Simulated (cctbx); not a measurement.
# Bonding in the diffraction of MnAu

MnAu, cubic, space group Pm3̄m (No. 221); a = 3.218 Å. Static structure factors of the conventional cell, from a density by PBE in GPAW (a 450 eV cutoff and 7 × 7 × 7 k-points), are set against those of free spherical atoms at the same places. The cell and the atoms were relaxed with PBE first. The run is spin-polarised and started ferromagnetic.

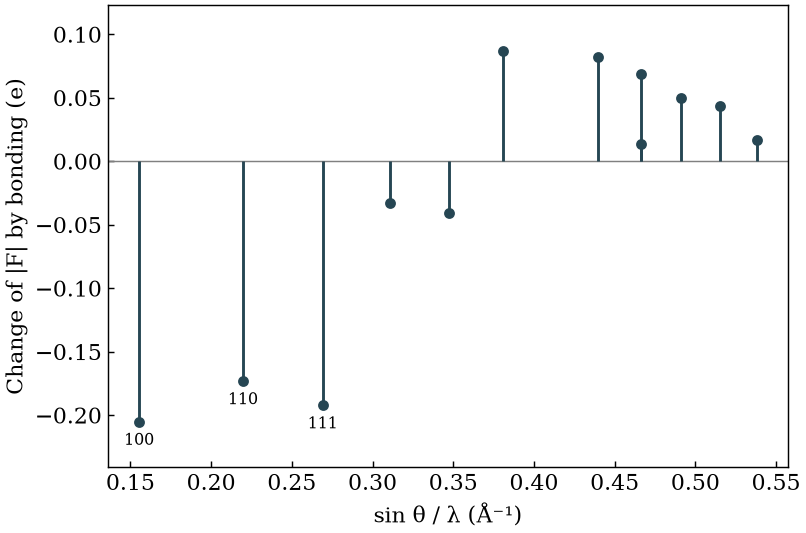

Among the reflections shown the largest change is on 100: |F| goes from 50.35 to 50.14 e, a change of −0.4 %.

| reflection | d (Å) | free atoms (e) | crystal (e) | change (e) |
| --- | --- | --- | --- | --- |
| 100 | 3.218 | 50.35 | 50.14 | −0.205 |
| 110 | 2.276 | 83.87 | 83.70 | −0.173 |
| 111 | 1.858 | 45.01 | 44.82 | −0.192 |
| 200 | 1.609 | 73.98 | 73.95 | −0.033 |
| 210 | 1.439 | 41.60 | 41.56 | −0.041 |
| 211 | 1.314 | 67.30 | 67.39 | 0.087 |
| 220 | 1.138 | 62.31 | 62.39 | 0.082 |
| 221 | 1.073 | 37.19 | 37.20 | 0.014 |

Whether MnAu takes this structure at room conditions isn't tested here.

Unless a measurement is named, the values are calculated.

Measured cost of this study's runs, whether or not they are used above (MnAu), on shared hosts:

| program | run | level | atoms | k-mesh | cutoff | hardware | wall time |
| --- | --- | --- | --- | --- | --- | --- | --- |
| GPAW | SCF and density | PBE, spin-polarised | 2 | 7×7×7 | 450 eV | 4 MPI ranks of Arm Neoverse N1 | 13 s |
| cctbx | structure factors | – | – | – | – | 1 thread of Arm Neoverse N1 | 0.45 s |

Each time is that of one step. Some steps read the files of earlier runs, which need not all be listed here.
